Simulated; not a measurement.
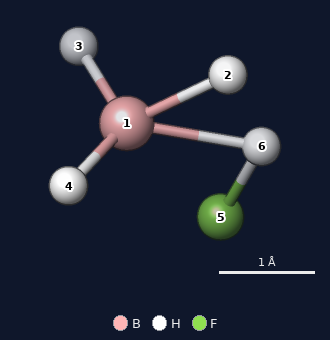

*The starting structure (ball-and-stick view, seen at a tilt; atoms are numbered from 1 in the order of the input).*

# Molecular dynamics, with input and output: BH$_{4}$F (part 1 of 5)

System: BH$_{4}$F.
Method: RKS r2SCAN/def2-SVP.

It belongs to a series of runs on one base structure; here: dynamics from the highest image of the converged band. Figures and captions count atoms from 1; the log counts them from 0 in places.

### Input file
```yaml
crystal:
  periodic: [false, false, false]
  atoms:
    - { symbol: B, position_ang: [0.009524, -0.166566, 0.058562] }
    - { symbol: H, position_ang: [0.003711, 0.201203, 1.316089] }
    - { symbol: H, position_ang: [1.058984, 0.123052, -0.447641] }
    - { symbol: H, position_ang: [-1.058924, 0.06134, -0.4394] }
    - { symbol: F, position_ang: [0.057222, -1.736095, 0.560125] }
    - { symbol: H, position_ang: [0.035382, -0.885535, 1.312664] }
basis:
  gaussian: { orbitals: def2-SVP }
hamiltonian:
  xc: r2scan
md:
  timestep: 0.5
  n_steps: 200
  ensemble: nve
  temperature: 100.0
  initial_velocities: maxwell_boltzmann
  seed: 2975
```

Launched with:
```bash
dft run input.yaml --threads 1 --pin off --max-ram 2048MiB --backend cpu --events-out ev --progress --plain --runs-dir out
```

### Output
```
Engine: dft, aarch64-unknown-linux-gnu
Functional definition: r2SCAN
  parameter k0 = 0.174
  parameter k1 = 0.065
  parameter a1 = 4.9479
  exchange = r2scan_x(k0 = k0, k1 = k1, a1 = a1)
  correlation = r2scan_c
534 factors; their error is unknown
mean field evaluation 1: about -3451.0947 eV, gradient 2.1e1 eV
mean field evaluation 2: about -3451.4571 eV, gradient 2.0e1 eV
mean field evaluation 4: about -3452.3464 eV, gradient 1.2e0 eV
mean field evaluation 8: about -3452.3277 eV, gradient 1.2e-1 eV
mean field -3452.32774571 eV, -126.8707045831 hartree, gradient 6.3e-5 eV, S^2 0.000000; 0 other end points of the search recorded, 0 dependent functions left out
the calculation of the forces begins
reference -3452.32775297 eV, -126.8707048497 hartree; 9, 9 occupied and 39, 39 virtual orbitals, 534 factors
md step     0: t =     0.00 fs  T =   100.0 K  F+E_penalty+E_count = -3452.32774571 eV  E_kin = 0.051704 eV  conserved = -3452.27604171 eV  (22 SCF iters)
these checks for a lower state are left out or cut short: starts, cluster_reference, orbital_swaps, neighbouring_geometries, increment
534 factors; their error is unknown
mean field evaluation 16: about -3452.3484 eV, gradient 1.1e-3 eV
mean field -3452.32689740 eV, -126.8706734082 hartree, gradient 8.7e-6 eV, S^2 0.000000; 0 other end points of the search recorded, 0 dependent functions left out
the calculation of the forces begins
reference -3452.32690466 eV, -126.8706736750 hartree; 9, 9 occupied and 39, 39 virtual orbitals, 534 factors
md step     1: t =     0.50 fs  T =    98.4 K  F+E_penalty+E_count = -3452.32689740 eV  E_kin = 0.050867 eV  conserved = -3452.27603089 eV  (28 SCF iters)
[... from here on the SCF iterations and repeated set-up lines of each step are left out, up to the last step ...]
md step     2: t =     1.00 fs  T =    93.8 K  F+E_penalty+E_count = -3452.32451827 eV  E_kin = 0.048516 eV  conserved = -3452.27600186 eV  (28 SCF iters)
md step     3: t =     1.50 fs  T =    87.2 K  F+E_penalty+E_count = -3452.32106754 eV  E_kin = 0.045106 eV  conserved = -3452.27596149 eV  (28 SCF iters)
md step     4: t =     2.00 fs  T =    79.8 K  F+E_penalty+E_count = -3452.31718646 eV  E_kin = 0.041268 eV  conserved = -3452.27591818 eV  (28 SCF iters)
md step     5: t =     2.50 fs  T =    72.9 K  F+E_penalty+E_count = -3452.31356536 eV  E_kin = 0.037685 eV  conserved = -3452.27588014 eV  (28 SCF iters)
md step     6: t =     3.00 fs  T =    67.6 K  F+E_penalty+E_count = -3452.31081234 eV  E_kin = 0.034958 eV  conserved = -3452.27585404 eV  (28 SCF iters)
md step     7: t =     3.50 fs  T =    64.8 K  F+E_penalty+E_count = -3452.30934625 eV  E_kin = 0.033502 eV  conserved = -3452.27584404 eV  (28 SCF iters)
md step     8: t =     4.00 fs  T =    64.8 K  F+E_penalty+E_count = -3452.30933022 eV  E_kin = 0.033479 eV  conserved = -3452.27585116 eV  (28 SCF iters)
md step     9: t =     4.50 fs  T =    67.3 K  F+E_penalty+E_count = -3452.31065545 eV  E_kin = 0.034782 eV  conserved = -3452.27587309 eV  (28 SCF iters)
md step    10: t =     5.00 fs  T =    71.7 K  F+E_penalty+E_count = -3452.31297866 eV  E_kin = 0.037074 eV  conserved = -3452.27590451 eV  (28 SCF iters)
md step    11: t =     5.50 fs  T =    77.1 K  F+E_penalty+E_count = -3452.31580818 eV  E_kin = 0.039870 eV  conserved = -3452.27593778 eV  (28 SCF iters)
md step    12: t =     6.00 fs  T =    82.5 K  F+E_penalty+E_count = -3452.31862574 eV  E_kin = 0.042661 eV  conserved = -3452.27596438 eV  (28 SCF iters)
md step    13: t =     6.50 fs  T =    87.1 K  F+E_penalty+E_count = -3452.32102154 eV  E_kin = 0.045045 eV  conserved = -3452.27597670 eV  (28 SCF iters)
md step    14: t =     7.00 fs  T =    90.6 K  F+E_penalty+E_count = -3452.32281298 eV  E_kin = 0.046843 eV  conserved = -3452.27597019 eV  (28 SCF iters)
md step    15: t =     7.50 fs  T =    93.2 K  F+E_penalty+E_count = -3452.32411484 eV  E_kin = 0.048170 eV  conserved = -3452.27594498 eV  (25 SCF iters)
md step    16: t =     8.00 fs  T =    95.6 K  F+E_penalty+E_count = -3452.32533523 eV  E_kin = 0.049429 eV  conserved = -3452.27590654 eV  (28 SCF iters)
md step    17: t =     8.50 fs  T =    99.1 K  F+E_penalty+E_count = -3452.32708869 eV  E_kin = 0.051224 eV  conserved = -3452.27586469 eV  (28 SCF iters)
md step    18: t =     9.00 fs  T =   104.8 K  F+E_penalty+E_count = -3452.33004235 eV  E_kin = 0.054211 eV  conserved = -3452.27583111 eV  (28 SCF iters)
md step    19: t =     9.50 fs  T =   114.0 K  F+E_penalty+E_count = -3452.33473512 eV  E_kin = 0.058919 eV  conserved = -3452.27581585 eV  (28 SCF iters)
md step    20: t =    10.00 fs  T =   126.9 K  F+E_penalty+E_count = -3452.34142284 eV  E_kin = 0.065599 eV  conserved = -3452.27582429 eV  (28 SCF iters)
md step    21: t =    10.50 fs  T =   143.4 K  F+E_penalty+E_count = -3452.34999668 eV  E_kin = 0.074141 eV  conserved = -3452.27585552 eV  (28 SCF iters)
md step    22: t =    11.00 fs  T =   162.6 K  F+E_penalty+E_count = -3452.35999925 eV  E_kin = 0.084096 eV  conserved = -3452.27590283 eV  (28 SCF iters)
md step    23: t =    11.50 fs  T =   183.3 K  F+E_penalty+E_count = -3452.37073386 eV  E_kin = 0.094779 eV  conserved = -3452.27595491 eV  (28 SCF iters)
md step    24: t =    12.00 fs  T =   203.9 K  F+E_penalty+E_count = -3452.38144274 eV  E_kin = 0.105444 eV  conserved = -3452.27599845 eV  (28 SCF iters)
md step    25: t =    12.50 fs  T =   223.4 K  F+E_penalty+E_count = -3452.39151487 eV  E_kin = 0.115494 eV  conserved = -3452.27602083 eV  (28 SCF iters)
md step    26: t =    13.00 fs  T =   241.1 K  F+E_penalty+E_count = -3452.40067571 eV  E_kin = 0.124661 eV  conserved = -3452.27601426 eV  (27 SCF iters)
md step    27: t =    13.50 fs  T =   257.5 K  F+E_penalty+E_count = -3452.40909873 eV  E_kin = 0.133119 eV  conserved = -3452.27597952 eV  (27 SCF iters)
md step    28: t =    14.00 fs  T =   273.6 K  F+E_penalty+E_count = -3452.41737933 eV  E_kin = 0.141451 eV  conserved = -3452.27592882 eV  (27 SCF iters)
md step    29: t =    14.50 fs  T =   291.0 K  F+E_penalty+E_count = -3452.42633627 eV  E_kin = 0.150453 eV  conserved = -3452.27588371 eV  (28 SCF iters)
md step    30: t =    15.00 fs  T =   311.0 K  F+E_penalty+E_count = -3452.43667585 eV  E_kin = 0.160809 eV  conserved = -3452.27586727 eV  (28 SCF iters)
md step    31: t =    15.50 fs  T =   334.1 K  F+E_penalty+E_count = -3452.44864579 eV  E_kin = 0.172754 eV  conserved = -3452.27589166 eV  (28 SCF iters)
md step    32: t =    16.00 fs  T =   359.6 K  F+E_penalty+E_count = -3452.46186071 eV  E_kin = 0.185911 eV  conserved = -3452.27595008 eV  (28 SCF iters)
md step    33: t =    16.50 fs  T =   385.7 K  F+E_penalty+E_count = -3452.47541606 eV  E_kin = 0.199397 eV  conserved = -3452.27601929 eV  (23 SCF iters)
md step    34: t =    17.00 fs  T =   410.4 K  F+E_penalty+E_count = -3452.48825144 eV  E_kin = 0.212180 eV  conserved = -3452.27607103 eV  (27 SCF iters)
md step    35: t =    17.50 fs  T =   432.3 K  F+E_penalty+E_count = -3452.49958310 eV  E_kin = 0.223496 eV  conserved = -3452.27608669 eV  (26 SCF iters)
md step    36: t =    18.00 fs  T =   450.9 K  F+E_penalty+E_count = -3452.50919243 eV  E_kin = 0.233128 eV  conserved = -3452.27606413 eV  (26 SCF iters)
md step    37: t =    18.50 fs  T =   467.0 K  F+E_penalty+E_count = -3452.51745779 eV  E_kin = 0.241441 eV  conserved = -3452.27601681 eV  (27 SCF iters)
md step    38: t =    19.00 fs  T =   481.9 K  F+E_penalty+E_count = -3452.52514242 eV  E_kin = 0.249175 eV  conserved = -3452.27596727 eV  (27 SCF iters)
md step    39: t =    19.50 fs  T =   497.3 K  F+E_penalty+E_count = -3452.53304102 eV  E_kin = 0.257103 eV  conserved = -3452.27593774 eV  (27 SCF iters)
md step    40: t =    20.00 fs  T =   513.9 K  F+E_penalty+E_count = -3452.54162770 eV  E_kin = 0.265685 eV  conserved = -3452.27594242 eV  (27 SCF iters)
md step    41: t =    20.50 fs  T =   531.6 K  F+E_penalty+E_count = -3452.55082882 eV  E_kin = 0.274846 eV  conserved = -3452.27598282 eV  (26 SCF iters)
md step    42: t =    21.00 fs  T =   549.2 K  F+E_penalty+E_count = -3452.56000828 eV  E_kin = 0.283966 eV  conserved = -3452.27604240 eV  (26 SCF iters)
md step    43: t =    21.50 fs  T =   565.0 K  F+E_penalty+E_count = -3452.56821847 eV  E_kin = 0.292125 eV  conserved = -3452.27609369 eV  (26 SCF iters)
md step    44: t =    22.00 fs  T =   577.4 K  F+E_penalty+E_count = -3452.57463378 eV  E_kin = 0.298527 eV  conserved = -3452.27610691 eV  (26 SCF iters)
md step    45: t =    22.50 fs  T =   585.9 K  F+E_penalty+E_count = -3452.57900074 eV  E_kin = 0.302931 eV  conserved = -3452.27606971 eV  (26 SCF iters)
md step    46: t =    23.00 fs  T =   591.5 K  F+E_penalty+E_count = -3452.58181394 eV  E_kin = 0.305811 eV  conserved = -3452.27600308 eV  (25 SCF iters)
md step    47: t =    23.50 fs  T =   595.8 K  F+E_penalty+E_count = -3452.58401343 eV  E_kin = 0.308063 eV  conserved = -3452.27595092 eV  (24 SCF iters)
md step    48: t =    24.00 fs  T =   600.3 K  F+E_penalty+E_count = -3452.58633180 eV  E_kin = 0.310377 eV  conserved = -3452.27595509 eV  (24 SCF iters)
md step    49: t =    24.50 fs  T =   604.8 K  F+E_penalty+E_count = -3452.58870716 eV  E_kin = 0.312690 eV  conserved = -3452.27601730 eV  (24 SCF iters)
md step    50: t =    25.00 fs  T =   607.6 K  F+E_penalty+E_count = -3452.59026108 eV  E_kin = 0.314163 eV  conserved = -3452.27609823 eV  (24 SCF iters)
md step    51: t =    25.50 fs  T =   606.8 K  F+E_penalty+E_count = -3452.58988117 eV  E_kin = 0.313735 eV  conserved = -3452.27614585 eV  (23 SCF iters)
md step    52: t =    26.00 fs  T =   601.2 K  F+E_penalty+E_count = -3452.58699196 eV  E_kin = 0.310861 eV  conserved = -3452.27613058 eV  (25 SCF iters)
md step    53: t =    26.50 fs  T =   591.7 K  F+E_penalty+E_count = -3452.58198989 eV  E_kin = 0.305930 eV  conserved = -3452.27605959 eV  (25 SCF iters)
md step    54: t =    27.00 fs  T =   580.5 K  F+E_penalty+E_count = -3452.57611520 eV  E_kin = 0.300147 eV  conserved = -3452.27596847 eV  (24 SCF iters)
md step    55: t =    27.50 fs  T =   570.6 K  F+E_penalty+E_count = -3452.57090002 eV  E_kin = 0.295002 eV  conserved = -3452.27589765 eV  (25 SCF iters)
md step    56: t =    28.00 fs  T =   564.1 K  F+E_penalty+E_count = -3452.56751951 eV  E_kin = 0.291643 eV  conserved = -3452.27587666 eV  (26 SCF iters)
md step    57: t =    28.50 fs  T =   561.7 K  F+E_penalty+E_count = -3452.56631606 eV  E_kin = 0.290401 eV  conserved = -3452.27591466 eV  (26 SCF iters)
md step    58: t =    29.00 fs  T =   562.2 K  F+E_penalty+E_count = -3452.56665374 eV  E_kin = 0.290657 eV  conserved = -3452.27599720 eV  (26 SCF iters)
md step    59: t =    29.50 fs  T =   562.9 K  F+E_penalty+E_count = -3452.56715136 eV  E_kin = 0.291061 eV  conserved = -3452.27609000 eV  (26 SCF iters)
md step    60: t =    30.00 fs  T =   561.0 K  F+E_penalty+E_count = -3452.56623449 eV  E_kin = 0.290085 eV  conserved = -3452.27614954 eV  (26 SCF iters)
md step    61: t =    30.50 fs  T =   554.5 K  F+E_penalty+E_count = -3452.56282901 eV  E_kin = 0.286688 eV  conserved = -3452.27614149 eV  (25 SCF iters)
md step    62: t =    31.00 fs  T =   543.2 K  F+E_penalty+E_count = -3452.55690213 eV  E_kin = 0.280840 eV  conserved = -3452.27606229 eV  (24 SCF iters)
md step    63: t =    31.50 fs  T =   529.1 K  F+E_penalty+E_count = -3452.54952081 eV  E_kin = 0.273571 eV  conserved = -3452.27595004 eV  (25 SCF iters)
md step    64: t =    32.00 fs  T =   515.3 K  F+E_penalty+E_count = -3452.54228270 eV  E_kin = 0.266416 eV  conserved = -3452.27586696 eV  (26 SCF iters)
md step    65: t =    32.50 fs  T =   503.9 K  F+E_penalty+E_count = -3452.53639110 eV  E_kin = 0.260532 eV  conserved = -3452.27585900 eV  (26 SCF iters)
md step    66: t =    33.00 fs  T =   495.2 K  F+E_penalty+E_count = -3452.53197577 eV  E_kin = 0.256054 eV  conserved = -3452.27592184 eV  (25 SCF iters)
md step    67: t =    33.50 fs  T =   487.7 K  F+E_penalty+E_count = -3452.52814530 eV  E_kin = 0.252138 eV  conserved = -3452.27600694 eV  (25 SCF iters)
md step    68: t =    34.00 fs  T =   478.9 K  F+E_penalty+E_count = -3452.52369354 eV  E_kin = 0.247634 eV  conserved = -3452.27605941 eV  (25 SCF iters)
md step    69: t =    34.50 fs  T =   467.8 K  F+E_penalty+E_count = -3452.51791085 eV  E_kin = 0.241857 eV  conserved = -3452.27605385 eV  (25 SCF iters)
md step    70: t =    35.00 fs  T =   454.4 K  F+E_penalty+E_count = -3452.51096873 eV  E_kin = 0.234967 eV  conserved = -3452.27600206 eV  (23 SCF iters)
md step    71: t =    35.50 fs  T =   440.6 K  F+E_penalty+E_count = -3452.50374124 eV  E_kin = 0.227803 eV  conserved = -3452.27593786 eV  (25 SCF iters)
md step    72: t =    36.00 fs  T =   428.2 K  F+E_penalty+E_count = -3452.49728000 eV  E_kin = 0.221384 eV  conserved = -3452.27589589 eV  (25 SCF iters)
md step    73: t =    36.50 fs  T =   418.5 K  F+E_penalty+E_count = -3452.49226646 eV  E_kin = 0.216369 eV  conserved = -3452.27589703 eV  (25 SCF iters)
md step    74: t =    37.00 fs  T =   411.5 K  F+E_penalty+E_count = -3452.48867964 eV  E_kin = 0.212738 eV  conserved = -3452.27594160 eV  (23 SCF iters)
md step    75: t =    37.50 fs  T =   405.7 K  F+E_penalty+E_count = -3452.48579202 eV  E_kin = 0.209782 eV  conserved = -3452.27600963 eV  (23 SCF iters)
md step    76: t =    38.00 fs  T =   399.3 K  F+E_penalty+E_count = -3452.48249747 eV  E_kin = 0.206432 eV  conserved = -3452.27606587 eV  (23 SCF iters)
md step    77: t =    38.50 fs  T =   390.3 K  F+E_penalty+E_count = -3452.47787619 eV  E_kin = 0.201803 eV  conserved = -3452.27607341 eV  (22 SCF iters)
md step    78: t =    39.00 fs  T =   378.6 K  F+E_penalty+E_count = -3452.47177150 eV  E_kin = 0.195756 eV  conserved = -3452.27601505 eV  (23 SCF iters)
md step    79: t =    39.50 fs  T =   365.8 K  F+E_penalty+E_count = -3452.46504478 eV  E_kin = 0.189133 eV  conserved = -3452.27591223 eV  (23 SCF iters)
md step    80: t =    40.00 fs  T =   354.7 K  F+E_penalty+E_count = -3452.45923215 eV  E_kin = 0.183409 eV  conserved = -3452.27582285 eV  (23 SCF iters)
md step    81: t =    40.50 fs  T =   347.9 K  F+E_penalty+E_count = -3452.45566341 eV  E_kin = 0.179857 eV  conserved = -3452.27580659 eV  (23 SCF iters)
md step    82: t =    41.00 fs  T =   345.6 K  F+E_penalty+E_count = -3452.45456821 eV  E_kin = 0.178689 eV  conserved = -3452.27587965 eV  (23 SCF iters)
md step    83: t =    41.50 fs  T =   345.9 K  F+E_penalty+E_count = -3452.45483395 eV  E_kin = 0.178834 eV  conserved = -3452.27599985 eV  (23 SCF iters)
md step    84: t =    42.00 fs  T =   345.3 K  F+E_penalty+E_count = -3452.45463461 eV  E_kin = 0.178537 eV  conserved = -3452.27609712 eV  (23 SCF iters)
md step    85: t =    42.50 fs  T =   341.1 K  F+E_penalty+E_count = -3452.45248428 eV  E_kin = 0.176363 eV  conserved = -3452.27612143 eV  (23 SCF iters)
md step    86: t =    43.00 fs  T =   332.5 K  F+E_penalty+E_count = -3452.44800670 eV  E_kin = 0.171938 eV  conserved = -3452.27606847 eV  (23 SCF iters)
md step    87: t =    43.50 fs  T =   321.2 K  F+E_penalty+E_count = -3452.44202138 eV  E_kin = 0.166049 eV  conserved = -3452.27597192 eV  (23 SCF iters)
md step    88: t =    44.00 fs  T =   309.8 K  F+E_penalty+E_count = -3452.43603521 eV  E_kin = 0.160156 eV  conserved = -3452.27587957 eV  (23 SCF iters)
md step    89: t =    44.50 fs  T =   301.1 K  F+E_penalty+E_count = -3452.43149798 eV  E_kin = 0.155667 eV  conserved = -3452.27583095 eV  (23 SCF iters)
md step    90: t =    45.00 fs  T =   296.6 K  F+E_penalty+E_count = -3452.42917577 eV  E_kin = 0.153332 eV  conserved = -3452.27584417 eV  (22 SCF iters)
md step    91: t =    45.50 fs  T =   295.8 K  F+E_penalty+E_count = -3452.42886340 eV  E_kin = 0.152952 eV  conserved = -3452.27591101 eV  (23 SCF iters)
md step    92: t =    46.00 fs  T =   296.9 K  F+E_penalty+E_count = -3452.42951900 eV  E_kin = 0.153520 eV  conserved = -3452.27599938 eV  (23 SCF iters)
md step    93: t =    46.50 fs  T =   297.3 K  F+E_penalty+E_count = -3452.42977704 eV  E_kin = 0.153713 eV  conserved = -3452.27606436 eV  (22 SCF iters)
md step    94: t =    47.00 fs  T =   295.1 K  F+E_penalty+E_count = -3452.42865075 eV  E_kin = 0.152581 eV  conserved = -3452.27606951 eV  (23 SCF iters)
md step    95: t =    47.50 fs  T =   290.2 K  F+E_penalty+E_count = -3452.42608190 eV  E_kin = 0.150070 eV  conserved = -3452.27601200 eV  (23 SCF iters)
md step    96: t =    48.00 fs  T =   284.4 K  F+E_penalty+E_count = -3452.42296240 eV  E_kin = 0.147030 eV  conserved = -3452.27593265 eV  (23 SCF iters)
md step    97: t =    48.50 fs  T =   279.7 K  F+E_penalty+E_count = -3452.42050138 eV  E_kin = 0.144609 eV  conserved = -3452.27589257 eV  (23 SCF iters)
md step    98: t =    49.00 fs  T =   277.3 K  F+E_penalty+E_count = -3452.41930419 eV  E_kin = 0.143378 eV  conserved = -3452.27592619 eV  (23 SCF iters)
md step    99: t =    49.50 fs  T =   276.3 K  F+E_penalty+E_count = -3452.41885966 eV  E_kin = 0.142849 eV  conserved = -3452.27601104 eV  (23 SCF iters)
md step   100: t =    50.00 fs  T =   274.2 K  F+E_penalty+E_count = -3452.41787520 eV  E_kin = 0.141790 eV  conserved = -3452.27608511 eV  (23 SCF iters)
md step   101: t =    50.50 fs  T =   269.1 K  F+E_penalty+E_count = -3452.41520685 eV  E_kin = 0.139112 eV  conserved = -3452.27609507 eV  (23 SCF iters)
md step   102: t =    51.00 fs  T =   260.4 K  F+E_penalty+E_count = -3452.41067496 eV  E_kin = 0.134643 eV  conserved = -3452.27603162 eV  (25 SCF iters)
md step   103: t =    51.50 fs  T =   250.1 K  F+E_penalty+E_count = -3452.40522928 eV  E_kin = 0.129301 eV  conserved = -3452.27592827 eV  (25 SCF iters)
md step   104: t =    52.00 fs  T =   241.0 K  F+E_penalty+E_count = -3452.40045161 eV  E_kin = 0.124615 eV  conserved = -3452.27583654 eV  (24 SCF iters)
md step   105: t =    52.50 fs  T =   235.9 K  F+E_penalty+E_count = -3452.39776001 eV  E_kin = 0.121961 eV  conserved = -3452.27579939 eV  (20 SCF iters)
md step   106: t =    53.00 fs  T =   235.8 K  F+E_penalty+E_count = -3452.39773069 eV  E_kin = 0.121896 eV  conserved = -3452.27583484 eV  (22 SCF iters)
md step   107: t =    53.50 fs  T =   239.6 K  F+E_penalty+E_count = -3452.39980775 eV  E_kin = 0.123877 eV  conserved = -3452.27593088 eV  (26 SCF iters)
md step   108: t =    54.00 fs  T =   244.6 K  F+E_penalty+E_count = -3452.40249249 eV  E_kin = 0.126443 eV  conserved = -3452.27604903 eV  (25 SCF iters)
md step   109: t =    54.50 fs  T =   247.2 K  F+E_penalty+E_count = -3452.40395446 eV  E_kin = 0.127818 eV  conserved = -3452.27613627 eV  (22 SCF iters)
md step   110: t =    55.00 fs  T =   245.1 K  F+E_penalty+E_count = -3452.40286264 eV  E_kin = 0.126716 eV  conserved = -3452.27614687 eV  (25 SCF iters)
md step   111: t =    55.50 fs  T =   237.9 K  F+E_penalty+E_count = -3452.39908506 eV  E_kin = 0.123016 eV  conserved = -3452.27606914 eV  (25 SCF iters)
md step   112: t =    56.00 fs  T =   228.0 K  F+E_penalty+E_count = -3452.39384457 eV  E_kin = 0.117903 eV  conserved = -3452.27594174 eV  (25 SCF iters)
md step   113: t =    56.50 fs  T =   219.1 K  F+E_penalty+E_count = -3452.38910952 eV  E_kin = 0.113272 eV  conserved = -3452.27583742 eV  (26 SCF iters)
md step   114: t =    57.00 fs  T =   214.0 K  F+E_penalty+E_count = -3452.38648484 eV  E_kin = 0.110669 eV  conserved = -3452.27581553 eV  (20 SCF iters)
md step   115: t =    57.50 fs  T =   213.6 K  F+E_penalty+E_count = -3452.38631884 eV  E_kin = 0.110440 eV  conserved = -3452.27587867 eV  (26 SCF iters)
md step   116: t =    58.00 fs  T =   216.0 K  F+E_penalty+E_count = -3452.38765851 eV  E_kin = 0.111684 eV  conserved = -3452.27597449 eV  (25 SCF iters)
md step   117: t =    58.50 fs  T =   218.5 K  F+E_penalty+E_count = -3452.38903027 eV  E_kin = 0.112991 eV  conserved = -3452.27603952 eV  (25 SCF iters)
md step   118: t =    59.00 fs  T =   219.3 K  F+E_penalty+E_count = -3452.38940585 eV  E_kin = 0.113363 eV  conserved = -3452.27604273 eV  (23 SCF iters)
```

Timing: the r2SCAN/def2-SVP dynamics run behind this (6 atoms in its input) took 4.2 min on one thread of Arm Neoverse V1, with a peak memory of 0.095 GiB. The host was shared, so the time is rough. The program was a development build.
